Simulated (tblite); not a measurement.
C₄H₆F₂N: geometry relaxation (part 1 of 2)

System: C₄H₆F₂N, multiplicity 2.
Method: GFN2-xTB geometry optimisation, gas phase (tblite 0.8.0).

It belongs to a series of runs on one base structure; here: H added to sp2 C.

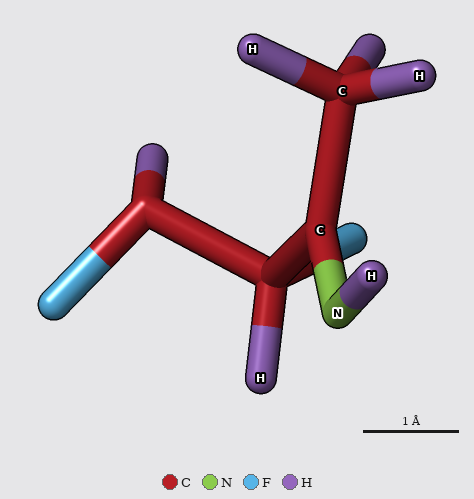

*The structure as given in the input (stick view, seen at a tilt).*

Bond lengths as drawn: C–C 1.49 to 1.52 Å, C–F 1.36 to 1.40 Å, C–H 1.08 to 1.12 Å, C–N 1.27 Å and H–N 1.06 Å.

### Input file
```
{"job": {"kind": "relax", "xc": "GFN2-xTB", "basis": "xTB"}, "charge": 0, "multiplicity": 2}
C     -1.380100    -0.490000     0.463400
C     -0.488500     0.457000    -0.266900
N     -0.822900     1.648400    -0.557200
C      0.891300     0.022700    -0.667700
F      0.838300    -1.105700    -1.427800
C      1.591300    -0.349400     0.632400
F      2.650300     0.549900     0.775300
H     -1.133500    -1.499900     0.143000
H     -1.213400    -0.343400     1.550900
H     -2.454100    -0.276700     0.230400
H     -1.801300     1.911600    -0.262800
H      1.365300     0.866000    -1.150200
H      1.952900    -1.389900     0.519500
```

The first line tells a small driver script what to run in tblite; the rest is the geometry in Å.

Command:
```bash
OMP_NUM_THREADS=1 python <driver script> task.json out
```

### Log
```
step      E/eV     max force
  0    -649.80248    2.962
  1    -650.04513    1.612
  2    -650.13770    1.585
  3    -650.20184    0.728
  4    -650.24555    0.521
  5    -650.27806    0.496
  6    -650.30145    0.464
  7    -650.31926    0.257
  8    -650.32575    0.229
  9    -650.32922    0.162
 10    -650.33260    0.201
 11    -650.33583    0.168
 12    -650.33852    0.144
 13    -650.34072    0.123
 14    -650.34279    0.137
 15    -650.34479    0.108
 16    -650.34658    0.114
 17    -650.34822    0.092
 18    -650.34983    0.128
 19    -650.35146    0.116
 20    -650.35324    0.135
 21    -650.35538    0.152
 22    -650.35795    0.153
 23    -650.36098    0.175
 24    -650.36457    0.158
 25    -650.36881    0.195
 26    -650.37331    0.206
 27    -650.36462    0.974
 28    -650.37878    0.153
 29    -650.38058    0.092
 30    -650.38244    0.089
 31    -650.38533    0.098
 32    -650.38622    0.078
 33    -650.38703    0.066
 34    -650.38734    0.059
 35    -650.38775    0.062
 36    -650.38820    0.082
 37    -650.38874    0.079
 38    -650.38919    0.051
 39    -650.38952    0.049
 40    -650.38979    0.046
 41    -650.39008    0.047
 42    -650.39038    0.053
 43    -650.39066    0.043
 44    -650.39093    0.041
 45    -650.39122    0.044
 46    -650.39158    0.043
 47    -650.39200    0.058
 48    -650.39248    0.059
 49    -650.39303    0.058
 50    -650.39370    0.073
 51    -650.39459    0.085
 52    -650.39573    0.115
 53    -650.39698    0.114
 54    -650.39806    0.078
 55    -650.39877    0.058
 56    -650.39920    0.065
 57    -650.39957    0.073
 58    -650.40002    0.080
 59    -650.40079    0.063
 60    -650.40158    0.053
 61    -650.40215    0.056
 62    -650.40247    0.051
 63    -650.40273    0.041
 64    -650.40296    0.044
 65    -650.40315    0.026
 66    -650.40327    0.019
 67    -650.40332    0.020
 68    -650.40338    0.026
 69    -650.40344    0.027
 70    -650.40349    0.019
 71    -650.40353    0.014
 72    -650.40357    0.015
 73    -650.40361    0.018
 74    -650.40364    0.020
 75    -650.40367    0.018
 76    -650.40372    0.020
 77    -650.40381    0.026
 78    -650.40393    0.028
 79    -650.40408    0.028
 80    -650.40422    0.032
 81    -650.40435    0.034
 82    -650.40454    0.034
 83    -650.40491    0.045
 84    -650.40509    0.090
 85    -650.40553    0.103
 86    -650.40597    0.042
 87    -650.40627    0.041
 88    -650.40654    0.054
 89    -650.40681    0.066
 90    -650.40712    0.049
 91    -650.40736    0.041
 92    -650.40749    0.029
 93    -650.40758    0.031
 94    -650.40771    0.041
 95    -650.40787    0.037
 96    -650.40798    0.045
 97    -650.40806    0.032
 98    -650.40816    0.032
 99    -650.40822    0.027
100    -650.40837    0.021
101    -650.40848    0.021
102    -650.40848    0.054
103    -650.40862    0.021
104    -650.40867    0.019
105    -650.40870    0.053
106    -650.40880    0.013
107    -650.40883    0.012
108    -650.40891    0.018
109    -650.40894    0.019
110    -650.40897    0.017
111    -650.40902    0.018
112    -650.40907    0.019
113    -650.40911    0.018
114    -650.40918    0.028
115    -650.40923    0.022
116    -650.40932    0.026
117    -650.40948    0.051
118    -650.40966    0.047
119    -650.40985    0.036
120    -650.40992    0.041
121    -650.40995    0.019
122    -650.40997    0.017
123    -650.41000    0.017
124    -650.41006    0.026
125    -650.41013    0.028
126    -650.41022    0.022
127    -650.41027    0.014
128    -650.41030    0.008
```

### Trajectory as extended XYZ (Å, eV, eV/Å), 17 of the 129 frames kept, from step=0 to step=128
```
13
Properties=species:S:1:pos:R:3:forces:R:3 step=0 energy=-649.80248
C    -1.3801   -0.4900    0.4634   -0.4050  -0.0990   0.0850
C    -0.4885    0.4570   -0.2669   -1.4560   1.6320  -0.4640
N    -0.8229    1.6484   -0.5572   -0.7450  -0.3880   0.3700
C     0.8913    0.0227   -0.6677   -0.6140  -0.2770   1.8050
F     0.8383   -1.1057   -1.4278   -0.0260  -0.1480  -0.6010
C     1.5913   -0.3494    0.6324    2.0670   0.6910  -2.0060
F     2.6503    0.5499    0.7753   -0.9400  -1.1180   0.6730
H    -1.1335   -1.4999    0.1430   -0.1400  -0.0970   0.3430
H    -1.2134   -0.3434    1.5509   -0.1200  -0.3190  -0.6130
H    -2.4541   -0.2767    0.2304    0.8940  -0.1600   0.2480
H    -1.8013    1.9116   -0.2628    1.2480  -0.2630  -0.2830
H     1.3653    0.8660   -1.1502    0.3190  -0.0050  -0.4820
H     1.9529   -1.3899    0.5195   -0.0800   0.5510   0.9240
13
Properties=species:S:1:pos:R:3:forces:R:3 step=8 energy=-650.32575
C    -1.3926   -0.5028    0.4491    0.0340  -0.0350   0.0680
C    -0.5384    0.4959   -0.2747   -0.0170   0.0120   0.1230
N    -0.8516    1.6754   -0.5697    0.1620  -0.1460   0.0700
C     0.8797    0.0337   -0.6566    0.0260   0.0530   0.0130
F     0.7559   -1.0654   -1.4947   -0.0630   0.0360   0.0010
C     1.7436   -0.3537    0.4796   -0.1130  -0.0320  -0.0530
F     2.6674    0.5174    0.9121   -0.1190   0.0170  -0.0460
H    -1.1473   -1.5279    0.1799    0.0030   0.0730  -0.1050
H    -1.2162   -0.3935    1.5202    0.0120   0.0100   0.0140
H    -2.4495   -0.3085    0.2581    0.1110  -0.0420  -0.0050
H    -1.7835    1.9674   -0.2794    0.0470  -0.0220  -0.0740
H     1.3463    0.8460   -1.2285   -0.0220   0.0340  -0.0770
H     1.9818   -1.3835    0.6868   -0.0610   0.0420   0.0710
13
Properties=species:S:1:pos:R:3:forces:R:3 step=16 energy=-650.34658
C    -1.3700   -0.5131    0.4631   -0.0140   0.0130  -0.0160
C    -0.5217    0.4978   -0.2498   -0.0290  -0.0230   0.0100
N    -0.8140    1.6783   -0.5546   -0.0310  -0.1100   0.0010
C     0.8777    0.0303   -0.6720    0.0420   0.0130  -0.0230
F     0.7081   -1.0525   -1.5212    0.0260  -0.0500   0.0280
C     1.7463   -0.3581    0.4491   -0.0370  -0.0140  -0.0140
F     2.6200    0.5403    0.9237   -0.0400   0.0120  -0.0220
H    -1.1253   -1.5266    0.1494    0.0280   0.0820   0.0220
H    -1.2052   -0.4263    1.5396    0.0410  -0.0320  -0.0860
H    -2.4239   -0.3208    0.2649    0.0150  -0.0010   0.0220
H    -1.7528    1.9772   -0.3050   -0.0070   0.0700   0.0730
H     1.3223    0.8454   -1.2561    0.0580   0.0340  -0.0300
H     1.9341   -1.3715    0.7512   -0.0540   0.0060   0.0340
13
Properties=species:S:1:pos:R:3:forces:R:3 step=24 energy=-650.36457
C    -1.3330   -0.5303    0.4624    0.0270   0.0380  -0.0580
C    -0.5160    0.4986   -0.2632    0.0170   0.0250  -0.0010
N    -0.7991    1.6852   -0.5505    0.0640  -0.0510   0.1130
C     0.8714    0.0217   -0.7240    0.1160  -0.0840   0.0390
F     0.6921   -1.0773   -1.5441   -0.0370  -0.0440  -0.1120
C     1.7470   -0.3664    0.3889    0.0230   0.0260   0.0870
F     2.5152    0.5805    0.9404    0.0360   0.0440   0.0480
H    -1.0705   -1.5242    0.1002   -0.1130   0.0560   0.0400
H    -1.1292   -0.4913    1.5358    0.0080   0.0510  -0.1300
H    -2.3945   -0.3382    0.3013    0.0740  -0.0640   0.0530
H    -1.6998    2.0369   -0.2389   -0.0480  -0.0590   0.0130
H     1.3331    0.8242   -1.3153   -0.0640  -0.0340  -0.0200
H     1.7788   -1.3190    0.8892   -0.1030   0.0950  -0.0720
13
Properties=species:S:1:pos:R:3:forces:R:3 step=32 energy=-650.38622
C    -1.2996   -0.5428    0.4400   -0.0160  -0.0330   0.0200
C    -0.4937    0.4891   -0.2842   -0.0350   0.0470  -0.0520
N    -0.7616    1.6933   -0.5013    0.0320   0.0200  -0.0050
C     0.8789    0.0043   -0.7707    0.0660  -0.0080   0.0250
F     0.6968   -1.1078   -1.5705   -0.0090  -0.0300  -0.0030
C     1.7326   -0.3518    0.3727    0.0090  -0.0010   0.0030
F     2.4367    0.6231    0.9603   -0.0060   0.0000  -0.0110
H    -1.0695   -1.5334    0.0603   -0.0220  -0.0710  -0.0050
H    -1.0391   -0.5045    1.4970   -0.0120  -0.0310   0.0530
H    -2.3670   -0.3578    0.3446    0.0020   0.0720  -0.0290
H    -1.6556    2.0343   -0.1589   -0.0050  -0.0310   0.0260
H     1.3384    0.7881   -1.3817   -0.0110   0.0390  -0.0270
H     1.5982   -1.2336    0.9746    0.0080   0.0270   0.0070
13
Properties=species:S:1:pos:R:3:forces:R:3 step=40 energy=-650.38979
C    -1.2983   -0.5474    0.4362   -0.0380  -0.0090   0.0140
C    -0.4842    0.4807   -0.2867   -0.0270   0.0130  -0.0020
N    -0.7551    1.6872   -0.4901    0.0220   0.0090   0.0060
C     0.8864    0.0025   -0.7795    0.0230  -0.0150   0.0180
F     0.7068   -1.1178   -1.5682    0.0060  -0.0140  -0.0160
C     1.7379   -0.3435    0.3689    0.0160   0.0110   0.0000
F     2.4332    0.6361    0.9573    0.0080   0.0270  -0.0150
H    -1.0988   -1.5467    0.0587    0.0090   0.0060  -0.0350
H    -1.0433   -0.5200    1.4956   -0.0010  -0.0090   0.0200
H    -2.3577   -0.3251    0.3353   -0.0460   0.0000   0.0040
H    -1.6488    2.0164   -0.1342    0.0090  -0.0060   0.0060
H     1.3338    0.7890   -1.3974    0.0110  -0.0100  -0.0080
H     1.5836   -1.2109    0.9864    0.0100  -0.0040   0.0070
13
Properties=species:S:1:pos:R:3:forces:R:3 step=48 energy=-650.39248
C    -1.3153   -0.5498    0.4292   -0.0050  -0.0280  -0.0120
C    -0.4800    0.4696   -0.2837    0.0070   0.0270   0.0520
N    -0.7351    1.6828   -0.4678   -0.0140   0.0220  -0.0200
C     0.8907   -0.0089   -0.7820   -0.0020  -0.0150   0.0160
F     0.7203   -1.1354   -1.5623   -0.0230  -0.0250   0.0050
C     1.7531   -0.3325    0.3661   -0.0250   0.0440  -0.0040
F     2.4327    0.6708    0.9329    0.0200   0.0100   0.0010
H    -1.1344   -1.5423    0.0282   -0.0090  -0.0550  -0.0190
H    -1.0639   -0.5519    1.4904    0.0430   0.0060  -0.0180
H    -2.3718   -0.3053    0.3380   -0.0030   0.0070  -0.0310
H    -1.6283    2.0082   -0.1075    0.0110   0.0370   0.0100
H     1.3313    0.7756   -1.4089   -0.0140  -0.0180   0.0140
H     1.5964   -1.1803    1.0099    0.0140  -0.0120   0.0060
13
Properties=species:S:1:pos:R:3:forces:R:3 step=56 energy=-650.39920
C    -1.3479   -0.5741    0.3882    0.0020   0.0100  -0.0090
C    -0.4801    0.4514   -0.2754    0.0270   0.0520   0.0290
N    -0.6859    1.6817   -0.4039    0.0000   0.0010  -0.0140
C     0.8834   -0.0415   -0.7766    0.0040   0.0060  -0.0030
F     0.7204   -1.2006   -1.5070    0.0030  -0.0090   0.0370
C     1.7601   -0.2839    0.3806   -0.0120   0.0040   0.0000
F     2.4385    0.7659    0.8596    0.0070  -0.0440   0.0180
H    -1.2239   -1.5525   -0.0697    0.0190   0.0230  -0.0100
H    -1.0673   -0.6435    1.4400   -0.0230  -0.0270  -0.0140
H    -2.3923   -0.2738    0.3285   -0.0020  -0.0080   0.0170
H    -1.5586    2.0415   -0.0279   -0.0160  -0.0250   0.0030
H     1.3117    0.7240   -1.4342   -0.0130  -0.0270  -0.0250
H     1.6374   -1.0942    1.0799    0.0040   0.0450  -0.0310
13
Properties=species:S:1:pos:R:3:forces:R:3 step=64 energy=-650.40296
C    -1.3630   -0.5812    0.3625    0.0070   0.0040  -0.0200
C    -0.4727    0.4505   -0.2611    0.0040   0.0250  -0.0090
N    -0.6585    1.6870   -0.3623    0.0040  -0.0210   0.0120
C     0.8806   -0.0573   -0.7731    0.0090   0.0070   0.0130
F     0.7162   -1.2537   -1.4400    0.0040   0.0100   0.0130
C     1.7675   -0.2447    0.3875    0.0110   0.0160  -0.0400
F     2.4534    0.8171    0.8241   -0.0020  -0.0130  -0.0060
H    -1.2643   -1.5332   -0.1529   -0.0210  -0.0050  -0.0090
H    -1.0794   -0.7267    1.4048    0.0030   0.0130   0.0000
H    -2.3997   -0.2513    0.3284    0.0080  -0.0080   0.0140
H    -1.5248    2.0472    0.0270   -0.0260   0.0000  -0.0040
H     1.2928    0.6743   -1.4778    0.0010  -0.0190   0.0180
H     1.6474   -1.0275    1.1151   -0.0020  -0.0110   0.0170
```

Timing: the GFN2-xTB geometry optimisation behind this (13 atoms in its input) needed 1 s of wall time on one thread of Arm Neoverse N1, with a peak memory of 0.18 GiB. The host was shared with other jobs, which can slow a run.
